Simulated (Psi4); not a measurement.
## Run report: CH6O2Si (charge +1), energy and gradient calculation (part 1 of 2)

CH6O2Si, charge +1, multiplicity 2, computed with M06-L/cc-pVDZ, UKS (Psi4 1.11).

The geometry is that of the parent species in another charge or spin state. The geometry comes from this level: PBE0-D4/def2-TZVP.

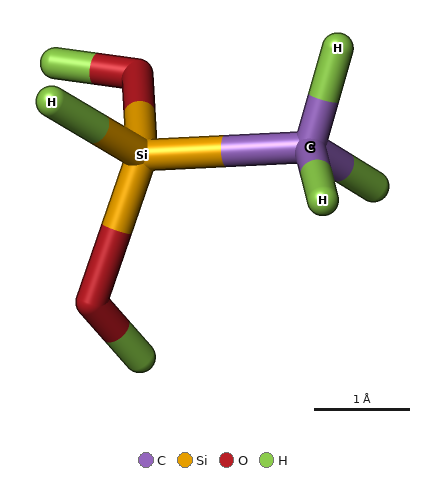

The structure as given in the input (stick view, seen at a tilt).

### Input (ch6o2si.dat)
```
memory 1600 MB

molecule mol {
  1 2
  C
  Si 1 1.852247
  O 2 1.64702 1 105.23682
  O 2 1.646462 3 112.15234 1 -122.95067
  H 1 1.093446 2 110.96998 4 64.1615
  H 1 1.092572 5 107.68526 2 -121.13316
  H 1 1.092324 6 108.33348 5 116.96011
  H 2 1.483767 4 103.10569 3 119.21704
  H 3 0.958235 2 117.18085 8 -53.29415
  H 4 0.958374 2 117.57356 8 -176.52039
  symmetry c1
}

set {
  reference            uks
  puream               true
  e_convergence        1e-09
  d_convergence        1e-08
  scf_type             pk
  dft_radial_points    99
  dft_spherical_points 590
  maxiter              100
}

E, wfn = gradient('m06-l/cc-pVDZ', return_wfn=True)
oeprop(wfn, 'MAYER_INDICES', 'DIPOLE', 'QUADRUPOLE')
```

Run on 1 thread of Intel Xeon @ 2.50GHz (Skylake/Cascade Lake), 32 GiB of memory available, shared host.

Command:
```bash
psi4 ch6o2si.dat ch6o2si.out -n 1
```

### What the program printed
```
Psi4 1.11 release

gradient() will perform analytic gradient computation.

   => Loading Basis Set <=

    Name: CC-PVDZ
    Role: ORBITAL
    Keyword: BASIS

         ---------------------------------------------------------
                                   SCF
                              UKS Reference
                        1 Threads,   1525 MiB Core
         ---------------------------------------------------------

  ==> Geometry <==

    Molecular point group: c1
    Full point group: C1

    Geometry (in Angstrom), charge = 1, multiplicity = 2:

       Center              X                  Y                   Z               Mass
    ------------   -----------------  -----------------  -----------------  -----------------
         C           -0.274231108032     0.165231333210    -1.729597747737    12.000000000000
         SI          -0.274231108032     0.165231333210     0.122649252263    27.976926534650
         O           -0.274231108032    -1.423892297805     0.555501381462    15.994914619570
         O            1.005395452491     0.982222833672     0.759766094939    15.994914619570
         H            0.595357953657    -0.369845130993    -2.120918838612     1.007825032230
         H           -1.169172023874    -0.330267170746    -2.113362734302     1.007825032230
         H           -0.253117984864     1.185811081520    -2.118368804203     1.007825032230
         H           -1.444932968766     0.868772757153     0.702348422833     1.007825032230
         H           -0.337574600907    -1.622824244374     1.490716863460     1.007825032230
         H            1.883128628513     0.723813214232     0.474652671602     1.007825032230

  Running in c1 symmetry.

  Rotational constants: A =      0.21928  B =      0.20007  C =      0.12221 [cm^-1]
  Rotational constants: A =   6573.89824  B =   5997.90826  C =   3663.74708 [MHz]
  Nuclear repulsion =  183.964359296917394

  Charge       = 1
  Multiplicity = 2
  Electrons    = 41
  Nalpha       = 21
  Nbeta        = 20

  ==> Algorithm <==

  SCF Algorithm Type is PK.
  DIIS enabled.
  MOM disabled.
  Fractional occupation disabled.
  Guess Type is SAD.
  Energy threshold   = 1.00e-09
  Density threshold  = 1.00e-08
  Integral threshold = 1.00e-12

  ==> Primary Basis <==

  Basis Set: CC-PVDZ
    Blend: CC-PVDZ
    Number of shells: 44
    Number of basis functions: 90
    Number of Cartesian functions: 94
    Spherical Harmonics?: true
    Max angular momentum: 2

  ==> DFT Potential <==

   => LibXC <=

    Version 7.1.2

   => Composite Functional: M06-L <=

    M06-L Meta-GGA XC Functional

    Deriv               =              1
    GGA                 =           TRUE
    Meta                =           TRUE

    Exchange Hybrid     =          FALSE
    MP2 Hybrid          =          FALSE

   => Exchange Functionals <=

    1.0000   XC_MGGA_X_M06_L

   => Correlation Functionals <=

    1.0000   XC_MGGA_C_M06_L

   => LibXC Density Thresholds  <==

    XC_MGGA_C_M06_L:  1.00E-12
    XC_MGGA_X_M06_L:  1.00E-15

   => Molecular Quadrature <=

    Radial Scheme          =       TREUTLER
    Pruning Scheme         =           NONE
    Nuclear Scheme         =       TREUTLER

    Blocking Scheme        =         OCTREE
    BS radius alpha        =              1
    Pruning alpha          =              1
    Radial Points          =             99
    Spherical Points       =            590
    Total Points           =         552725
    Total Blocks           =           3908
    Max Points             =            256
    Max Functions          =             90
    Weights Tolerance      =       1.00E-15

  ==> Integral Setup <==

  Using in-core PK algorithm.
   Calculation information:
      Number of atoms:                  10
      Number of AO shells:              44
      Number of primitives:            146
      Number of atomic orbitals:        94
      Number of basis functions:        90

      Integral cutoff                 1.00e-12
      Number of threads:                 1

  Performing in-core PK
  Using 16773120 doubles for integral storage.
  We computed 481919 shell quartets total.
  Whereas there are 490545 unique shell quartets.

  ==> DiskJK: Disk-Based J/K Matrices <==

    J tasked:                  Yes
    K tasked:                   No
    wK tasked:                  No
    Memory [MiB]:              500
    Schwarz Cutoff:          1E-12

  Cached 20.0% of DFT collocation blocks in 0.584 [GiB].

  Minimum eigenvalue in the overlap matrix is 1.1240483256E-02.
  Reciprocal condition number of the overlap matrix is 2.2140266644E-03.
    Using symmetric orthogonalization.

  ==> Pre-Iterations <==

  SCF Guess: Superposition of Atomic Densities via on-the-fly atomic UHF (no occupation information).

   -------------------------
    Irrep   Nso     Nmo
   -------------------------
     A         90      90
   -------------------------
    Total      90      90
   -------------------------

  ==> Iterations <==

                        Total Energy        Delta E     RMS |[F,P]|

   @UKS iter SAD:  -481.06788802779414   -4.81068e+02   0.00000e+00
   @UKS iter   1:  -480.91752985822228    1.50358e-01   1.08319e-02 DIIS/ADIIS
   @UKS iter   2:  -480.04721913884958    8.70311e-01   1.81209e-02 DIIS/ADIIS
   @UKS iter   3:  -481.24457624180155   -1.19736e+00   4.69843e-03 DIIS/ADIIS
   @UKS iter   4:  -481.22708297226256    1.74933e-02   5.11716e-03 DIIS/ADIIS
   @UKS iter   5:  -481.27973543745219   -5.26525e-02   3.83104e-03 DIIS/ADIIS
   @UKS iter   6:  -481.34168355073456   -6.19481e-02   1.20309e-03 DIIS/ADIIS
   @UKS iter   7:  -481.34723820852412   -5.55466e-03   6.42386e-04 DIIS/ADIIS
   @UKS iter   8:  -481.34971326048776   -2.47505e-03   8.09114e-05 DIIS
   @UKS iter   9:  -481.34973914533862   -2.58849e-05   5.39597e-05 DIIS
   @UKS iter  10:  -481.34975086052901   -1.17152e-05   2.15713e-05 DIIS
   @UKS iter  11:  -481.34975288124690   -2.02072e-06   3.70972e-06 DIIS
   @UKS iter  12:  -481.34975294302939   -6.17825e-08   1.40704e-06 DIIS
   @UKS iter  13:  -481.34975295427620   -1.12468e-08   3.79173e-07 DIIS
   @UKS iter  14:  -481.34975295491705   -6.40853e-10   2.04332e-07 DIIS
   @UKS iter  15:  -481.34975295512373   -2.06683e-10   5.50061e-08 DIIS
   @UKS iter  16:  -481.34975295512538   -1.64846e-12   4.50016e-08 DIIS
   @UKS iter  17:  -481.34975295513499   -9.60654e-12   1.19190e-08 DIIS
   @UKS iter  18:  -481.34975295513550   -5.11591e-13   6.23123e-09 DIIS
  Energy and wave function converged.

  ==> Post-Iterations <==

   Electrons on quadrature grid:
      Nalpha   =   21.0000001985 ; deviation = 1.985e-07
      Nbeta    =   20.0000001746 ; deviation = 1.746e-07
      Ntotal   =   41.0000003730 ; deviation = 3.730e-07

   @Spin Contamination Metric:   4.130173651E-03
   @S^2 Expected:                7.500000000E-01
   @S^2 Observed:                7.541301737E-01
   @S   Expected:                5.000000000E-01
   @S   Observed:                5.000000000E-01

    Orbital Energies [Eh]
    ---------------------

    Alpha Occupied:

       1A    -66.130862     2A    -19.245071     3A    -19.235531
       4A    -10.282970     5A     -5.534315     6A     -3.845555
       7A     -3.843091     8A     -3.842119     9A     -1.254003
      10A     -1.233904    11A     -0.905977    12A     -0.775488
      13A     -0.734030    14A     -0.638509    15A     -0.617108
      16A     -0.598239    17A     -0.585101    18A     -0.580272
      19A     -0.550357    20A     -0.537585    21A     -0.529614

    Alpha Virtual:

      22A     -0.171107    23A     -0.159904    24A     -0.127672
      25A     -0.105663    26A     -0.083644    27A     -0.071637
      28A     -0.059795    29A     -0.053977    30A     -0.044088
      31A      0.102855    32A      0.120579    33A      0.150395
      34A      0.163410    35A      0.166991    36A      0.201110
      37A      0.237371    38A      0.315832    39A      0.332362
      40A      0.347442    41A      0.398240    42A      0.407905
      43A      0.419357    44A      0.428641    45A      0.478468
      46A      0.519244    47A      0.559190    48A      0.588406
      49A      0.760648    50A      0.779228    51A      0.783888
      52A      0.801910    53A      0.833026    54A      0.867894
      55A      0.930202    56A      0.952414    57A      0.987480
      58A      1.115204    59A      1.133163    60A      1.173749
      61A      1.197949    62A      1.267552    63A      1.285381
      64A      1.325594    65A      1.409145    66A      1.417724
      67A      1.430920    68A      1.509982    69A      1.554851
      70A      1.631939    71A      1.714324    72A      1.756681
      73A      1.799993    74A      1.901453    75A      1.920321
      76A      1.953641    77A      1.967815    78A      2.249163
      79A      2.260104    80A      2.272402    81A      2.345993
      82A      2.561510    83A      2.607393    84A      2.618706
      85A      2.665111    86A      2.678838    87A      2.824543
      88A      2.878912    89A      3.420929    90A      3.458160

    Beta Occupied:

       1A    -66.130595     2A    -19.238107     3A    -19.229411
       4A    -10.279279     5A     -5.534002     6A     -3.845214
       7A     -3.842851     8A     -3.841260     9A     -1.233065
      10A     -1.212891    11A     -0.890328    12A     -0.766805
      13A     -0.726063    14A     -0.620768    15A     -0.604807
      16A     -0.585203    17A     -0.575023    18A     -0.569406
      19A     -0.518134    20A     -0.514795

    Beta Virtual:

      21A     -0.493200    22A     -0.167184    23A     -0.154690
      24A     -0.122451    25A     -0.101267    26A     -0.079755
      27A     -0.069133    28A     -0.056903    29A     -0.048279
      30A     -0.041343    31A      0.106460    32A      0.126520
      33A      0.154274    34A      0.167692    35A      0.169210
      36A      0.206792    37A      0.243667    38A      0.318462
      39A      0.333148    40A      0.347510    41A      0.399094
      42A      0.411147    43A      0.421387    44A      0.428611
      45A      0.481482    46A      0.522861    47A      0.566743
      48A      0.603040    49A      0.764996    50A      0.793778
      51A      0.795287    52A      0.817009    53A      0.841076
      54A      0.872279    55A      0.936771    56A      0.960537
      57A      0.994071    58A      1.123826    59A      1.138768
      60A      1.184128    61A      1.192898    62A      1.279078
      63A      1.298842    64A      1.342802    65A      1.410183
      66A      1.414612    67A      1.427553    68A      1.522832
      69A      1.564201    70A      1.647322    71A      1.727946
      72A      1.780859    73A      1.810913    74A      1.906449
      75A      1.924592    76A      1.957857    77A      1.974722
      78A      2.247079    79A      2.254591    80A      2.264425
      81A      2.367214    82A      2.581784    83A      2.626328
      84A      2.638038    85A      2.686099    86A      2.703877
      87A      2.838594    88A      2.892999    89A      3.428430
      90A      3.465899

    Final Occupation by Irrep:
              A
    DOCC [    20 ]
    SOCC [     1 ]
    NA   [    21 ]
    NB   [    20 ]

  @UKS Final Energy:  -481.34975295513550

   => Energetics <=

    Nuclear Repulsion Energy =            183.9643592969173937
    One-Electron Energy =               -1019.1790229697189716
    Two-Electron Energy =                 399.4233546305696336
    DFT Exchange-Correlation Energy =     -45.5584439129034848
    Empirical Dispersion Energy =           0.0000000000000000
    VV10 Nonlocal Energy =                  0.0000000000000000
    Total Energy =                       -481.3497529551355001

  UHF NO Occupations:
  HONO-2 :   19  A 1.9994070
  HONO-1 :   20  A 1.9992667
  HONO-0 :   21  A 1.0000000
  LUNO+0 :   22  A 0.0007333
  LUNO+1 :   23  A 0.0005930
  LUNO+2 :   24  A 0.0004157
  LUNO+3 :   25  A 0.0000661

Computation Completed

Properties will be evaluated at   0.000000,   0.000000,   0.000000 [a0]

Properties computed using the SCF density matrix

 Multipole Moments:

 ------------------------------------------------------------------------------------
     Multipole            Electronic (a.u.)      Nuclear  (a.u.)        Total (a.u.)
 ------------------------------------------------------------------------------------

 L = 1.  Multiply by 2.5417464519 to convert [e a0] to [Debye]
 Dipole X            :          0.7657320           -0.6833597            0.0823722
 Dipole Y            :         -0.4247651            0.4284604            0.0036953
 Dipole Z            :          3.2146196           -3.4455179           -0.2308984
 Magnitude           :                                                    0.2451793

 ------------------------------------------------------------------------------------

	total time  =        146 seconds =       2.43 minutes
```

The Psi4 run behind this (10 atoms in its input) needed 2.9 min (wall time) on one thread of Intel Xeon Platinum 8259CL (Skylake/Cascade Lake). The machine was shared with other jobs.
